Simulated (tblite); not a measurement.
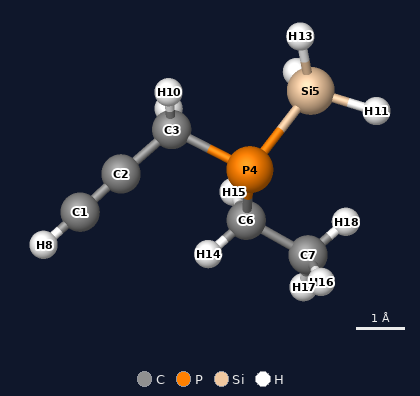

Fig. 1: The input geometry (ball-and-stick view, seen at a tilt; atoms are numbered from 1 in the order of the input).

**Run report: C$_{5}$H$_{11}$PSi, molecular dynamics**

- system: C$_{5}$H$_{11}$PSi, SMILES C#CCP([SiH3])CC
- method: GFN2-xTB Langevin dynamics, gas phase (tblite 0.8.0)

The input:
```
{"job": {"kind": "md", "xc": "GFN2-xTB", "basis": "xTB", "temperature": 300, "steps": 2000, "every": 50}, "charge": 0, "multiplicity": 1}
C     -1.625968     2.528996     1.904924
C     -0.611876     2.028366     1.511289
C      0.582372     1.388788     1.015852
P      0.295098    -0.455318     0.801246
Si     2.186351    -0.920678    -0.308493
C     -0.910051    -0.342897    -0.617938
C     -1.241003    -1.715647    -1.184940
H     -2.500255     2.985710     2.261173
H      0.877592     1.839866     0.062577
H      1.394727     1.513050     1.738406
H      2.205216    -2.353006    -0.597086
H      2.331054    -0.178017    -1.568049
H      3.308164    -0.571621     0.563342
H     -1.815177     0.126811    -0.219291
H     -0.510084     0.313115    -1.397827
H     -1.607726    -2.371635    -0.397501
H     -2.009287    -1.635533    -1.952301
H     -0.357906    -2.174033    -1.627040
```

The first line tells a small driver script what to run in tblite; the rest is the geometry in Å.

Run on 1 CPU thread, shared host.

Launched with:
```bash
OMP_NUM_THREADS=1 python <driver script> task.json out
```

Log:
```
t/fs     T/K      E/eV
    0.0   254.5   -557.39145
   25.0   194.0   -557.01503
   50.0   191.6   -556.87498
   75.0   232.9   -556.67296
  100.0   284.2   -556.80093
  125.0   416.7   -556.75809
  150.0   352.9   -556.74196
  175.0   432.5   -556.66045
  200.0   288.7   -556.28419
  225.0   457.9   -556.59418
  250.0   417.3   -556.42365
  275.0   450.1   -556.47455
  300.0   486.3   -556.63525
  325.0   433.2   -556.41279
  350.0   395.6   -556.31659
  375.0   488.9   -556.50742
  400.0   437.9   -556.45791
  425.0   383.3   -556.45491
  450.0   327.9   -556.36804
  475.0   296.9   -556.31441
  500.0   297.4   -556.34062
  525.0   285.9   -556.22737
  550.0   340.5   -556.28773
  575.0   413.8   -556.50242
  600.0   459.4   -556.52951
  625.0   429.9   -556.42180
  650.0   372.7   -556.29570
  675.0   327.2   -556.42241
  700.0   458.0   -556.60620
  725.0   426.5   -556.64043
  750.0   368.1   -556.61538
  775.0   332.0   -556.48830
  800.0   269.4   -556.74426
  825.0   432.6   -556.86273
  850.0   314.1   -556.78159
  875.0   286.8   -556.89176
  900.0   279.1   -556.86630
  925.0   273.9   -556.51456
  950.0   227.4   -556.61390
  975.0   278.7   -556.44064
 1000.0   321.0   -556.59144
```

Trajectory as extended XYZ (Å, eV, eV/Å), 6 of the 41 frames kept, from step=0 to step=40:
```
18
Properties=species:S:1:pos:R:3:forces:R:3 step=0 time_fs=0.0 energy=-557.39145 temperature=254.5
C    -1.6260    2.5290    1.9049    0.0011  -0.0007   0.0039
C    -0.6119    2.0284    1.5113    0.0007   0.0031   0.0023
C     0.5824    1.3888    1.0159   -0.0007   0.0022   0.0010
P     0.2951   -0.4553    0.8012    0.0026   0.0005  -0.0011
Si    2.1864   -0.9207   -0.3085   -0.0014   0.0002   0.0006
C    -0.9101   -0.3429   -0.6179   -0.0016  -0.0018   0.0011
C    -1.2410   -1.7156   -1.1849   -0.0003   0.0000  -0.0017
H    -2.5003    2.9857    2.2612    0.0011   0.0010  -0.0010
H     0.8776    1.8399    0.0626   -0.0015   0.0009   0.0003
H     1.3947    1.5130    1.7384    0.0024  -0.0025  -0.0026
H     2.2052   -2.3530   -0.5971    0.0011  -0.0018   0.0015
H     2.3311   -0.1780   -1.5680   -0.0010  -0.0026  -0.0015
H     3.3082   -0.5716    0.5633   -0.0015   0.0066   0.0028
H    -1.8152    0.1268   -0.2193   -0.0027  -0.0026   0.0003
H    -0.5101    0.3131   -1.3978    0.0026  -0.0064  -0.0006
H    -1.6077   -2.3716   -0.3975   -0.0010   0.0012  -0.0018
H    -2.0093   -1.6355   -1.9523    0.0003   0.0028  -0.0018
H    -0.3579   -2.1740   -1.6270   -0.0002   0.0000  -0.0018
18
Properties=species:S:1:pos:R:3:forces:R:3 step=8 time_fs=200.0 energy=-556.28419 temperature=288.7
C    -1.7154    1.9637    2.6057    2.1247  -0.8683  -1.1460
C    -0.7239    1.5414    2.0577    0.6852   0.3804   0.0615
C     0.5057    1.2337    1.2523   -0.7316  -0.5928   1.3731
P     0.3914   -0.5384    0.6616   -1.3330   0.3650  -0.5533
Si    2.2315   -0.6763   -0.5604    0.3555  -1.9492   0.4729
C    -0.8618   -0.0636   -0.7274    2.4221  -1.4764  -1.6523
C    -1.3644   -1.2579   -1.5105    2.1257  -1.1800   0.0235
H    -2.5230    2.3128    3.1198   -1.0733   0.3003   0.6124
H     0.3268    1.8340    0.3481    1.0906   0.2553   0.4113
H     1.5031    1.2106    1.8580   -1.7365   0.9178  -1.0175
H     2.5915   -2.1464   -0.2715   -0.3474   0.8096  -0.4289
H     2.2611   -0.3717   -1.9609   -0.3707   0.0591  -0.7179
H     3.4561   -0.0779   -0.1618    0.6724   0.7793   0.6181
H    -1.6641    0.5133   -0.4149   -1.0884   1.2588   0.8363
H    -0.2080    0.3958   -1.5208   -0.7259   0.6529   0.9244
H    -1.9031   -1.9794   -0.9508   -0.3671  -0.5919   0.7839
H    -1.9388   -1.0444   -2.3580   -1.0001   0.9023  -1.0843
H    -0.4477   -1.7517   -1.9390   -0.7022  -0.0224   0.4828
18
Properties=species:S:1:pos:R:3:forces:R:3 step=16 time_fs=400.0 energy=-556.45791 temperature=437.9
C    -1.5508    1.2481    3.0195    1.5532  -0.1657  -1.8314
C    -0.7392    1.1072    2.1339   -0.2372   0.8650   0.9214
C     0.4111    1.1127    1.2325   -1.0204   0.2121   0.6327
P     0.3272   -0.4689    0.3551   -0.2726  -1.1309  -0.9029
Si    2.4480   -0.5903   -0.3879   -0.0414  -0.5564  -0.7574
C    -0.7338    0.2305   -1.0735   -0.7799  -0.0427   1.3591
C    -1.8148   -0.8424   -1.3691    2.8134  -0.0771  -2.8000
H    -2.3520    1.5448    3.5737   -1.0499  -0.0173   0.9188
H     0.2953    1.9065    0.5114    0.0403   0.5613  -0.1814
H     1.3008    1.2705    1.7896    0.9066  -0.0177   0.6182
H     3.1690   -1.1018    0.7808    0.0445   0.2630  -0.0682
H     2.7984   -1.4745   -1.5506   -0.4295   0.0237   0.5426
H     2.8088    0.6572   -1.0333    0.2885   0.5611   0.2339
H    -1.2190    1.1900   -0.7080    0.2163  -1.1031  -0.2993
H    -0.0353    0.5264   -1.8158    0.2534  -0.0961  -1.2096
H    -2.2306   -1.0088   -0.4604   -1.8614  -0.5060   2.2521
H    -2.4732   -0.6035   -2.1943   -0.3133   0.4043   0.2466
H    -1.3350   -1.8103   -1.6890   -0.1108   0.8225   0.3248
18
Properties=species:S:1:pos:R:3:forces:R:3 step=24 time_fs=600.0 energy=-556.52951 temperature=459.4
C    -2.0129    0.7906    2.6631    0.4773  -0.0959  -0.6019
C    -0.8968    0.7252    2.1933   -0.2409   0.2682  -0.2025
C     0.4691    0.5956    1.5799   -1.4593   0.5297   1.6136
P     0.3818   -0.7313    0.2953    0.9148  -0.2996  -0.0095
Si    2.5101   -0.1198   -0.3161    0.3165  -0.6885  -1.3935
C    -0.4013    0.2511   -1.0715   -2.0284  -0.7789   0.0405
C    -1.8963   -0.1268   -1.4560    1.9725  -1.9035   0.6053
H    -3.0526    0.8228    2.9594    1.1556  -0.0090  -0.1369
H     0.8013    1.5165    1.0521   -0.3508  -0.2407   0.7512
H     1.1285    0.3449    2.4523   -0.1658   0.0900  -0.9292
H     3.1592   -0.9541   -1.4644   -0.6823   0.5409   0.9279
H     2.2829    1.2210   -0.8907    0.1569   0.0122  -0.0140
H     3.5594    0.0453    0.6775   -0.0885  -0.1017   0.3062
H    -0.3788    1.2879   -0.9078    0.2537   1.4380   0.5184
H     0.1973    0.0313   -1.9151    0.6072  -0.1327  -1.0785
H    -2.3573   -0.7587   -0.6837    0.0509   0.5173  -0.0077
H    -2.5291    0.6712   -1.7292   -0.3047   0.8600  -0.0806
H    -1.7344   -0.7982   -2.2949   -0.5847  -0.0060  -0.3089
18
Properties=species:S:1:pos:R:3:forces:R:3 step=32 time_fs=800.0 energy=-556.74426 temperature=269.4
C    -2.2325    0.7627    2.4913   -0.9658  -0.0364   0.0847
C    -1.1238    0.9036    2.0892    2.6071   0.4605  -1.9290
C     0.2248    1.0286    1.3626   -2.0943  -1.3156   2.1187
P     0.4073   -0.5101    0.3070    0.4721   0.0868  -0.2424
Si    2.6542   -0.5427   -0.0694   -0.1519   1.0083  -0.0854
C    -0.2614    0.2166   -1.3012   -0.0128  -0.7137  -0.1261
C    -1.7689   -0.1614   -1.3507    1.5729  -1.0720   1.1499
H    -3.2457    0.6822    2.7488    0.0416  -0.0503   0.3178
H     0.2659    1.9179    0.7966   -0.0926   0.9651  -0.6244
H     0.9398    1.0721    2.1744    0.5170  -0.1685   0.0212
H     3.0004   -1.1529   -1.3258   -0.1027  -0.5229  -0.4585
H     3.2117    0.8404   -0.4125   -0.2035  -0.6090   0.6543
H     3.2491   -1.3653    0.9982   -0.0494   0.3780  -0.0668
H    -0.1054    1.2812   -1.3105   -0.0718   0.5524   0.0517
H     0.3547   -0.1795   -2.1571   -0.8589   0.0018   0.6534
H    -2.3167    0.2223   -0.4898    0.3700  -0.2038   0.2736
H    -2.2784    0.2102   -2.1705   -0.6424   0.6556  -1.8947
H    -1.7884   -1.2688   -1.3632   -0.3347   0.5838   0.1020
18
Properties=species:S:1:pos:R:3:forces:R:3 step=40 time_fs=1000.0 energy=-556.59144 temperature=321.0
C    -2.1266    0.4452    2.7550    0.9382   0.5082  -0.1611
C    -1.0678    0.7705    2.2813   -0.3271  -0.3336   0.0808
C     0.1942    0.9314    1.5821   -0.5181   0.3417   0.1120
P     0.3519   -0.4211    0.3013   -0.1815  -0.4712  -0.0093
Si    2.5378   -0.1659   -0.1023   -0.7874  -2.0080   2.0627
C    -0.5101    0.3283   -1.1875   -1.2201  -0.6583  -0.0222
C    -1.2434   -0.7387   -2.0228   -0.1738  -1.3048  -0.1015
H    -2.9654    0.3816    3.3645   -0.4687  -0.1699   0.0773
H     0.2071    1.9459    1.1325    0.2847  -0.4209   0.1519
H     1.0109    0.7824    2.3084   -0.1762   0.1915  -0.2790
H     2.5001   -0.2401   -1.4848    0.5250  -0.1253  -1.9032
H     2.9122    1.0736    0.4590    0.6855   0.9327   0.3395
H     2.9982   -1.4352    0.7018   -0.0188   1.2283  -0.8262
H    -1.3080    0.9296   -0.7497    0.1712   0.4968  -0.1000
H     0.1509    0.8880   -1.8148    0.3773   0.5310  -0.2347
H    -2.0787   -1.1886   -1.4291    0.7389   0.3934  -0.4705
H    -1.6250   -0.5172   -3.0303   -0.1906   1.1156   0.6039
H    -0.5770   -1.5504   -2.3233    0.3416  -0.2473   0.6798
```

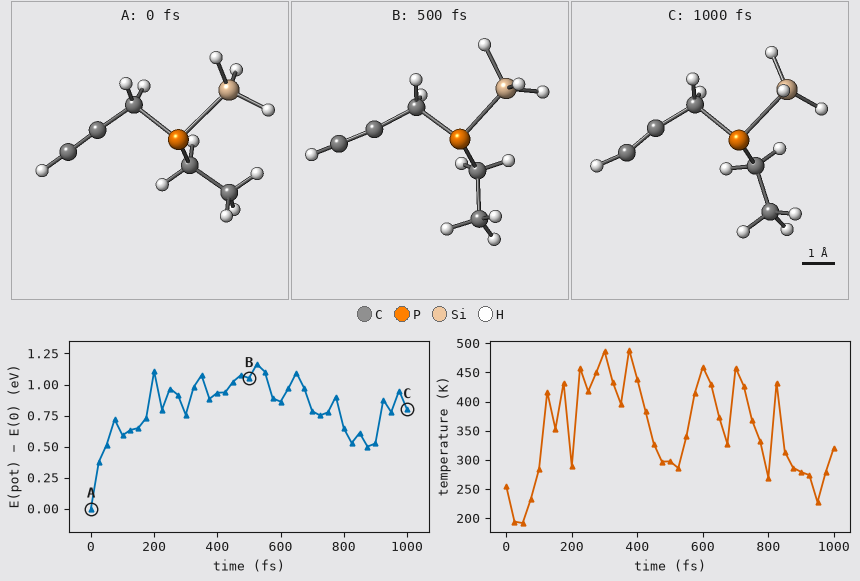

Fig. 2: Frames of the molecular dynamics (ball-and-stick, seen at a tilt) above the curves, on which the letters mark them. The trajectory kept here has 41 frames over 1000 fs. The temperature starts at 254 K, ranges from 192 to 489 K and averages 343 K over the second half. The potential energy ends 0.800 eV above its first value. After an unweighted best fit of the last frame on the first, the root-mean-square displacement is 0.78 Å, and H12 has moved furthest (1.43 Å).

Key numbers:

```json
{"quantity": "outcome", "value": "finished"}
{"quantity": "mean temperature over the second half", "value": "343 K"}
{"quantity": "trajectory", "value": "41 frames kept, 1000 fs"}
{"quantity": "wall time", "value": "45 s"}
{"quantity": "peak memory", "value": "0.19 GiB"}
```
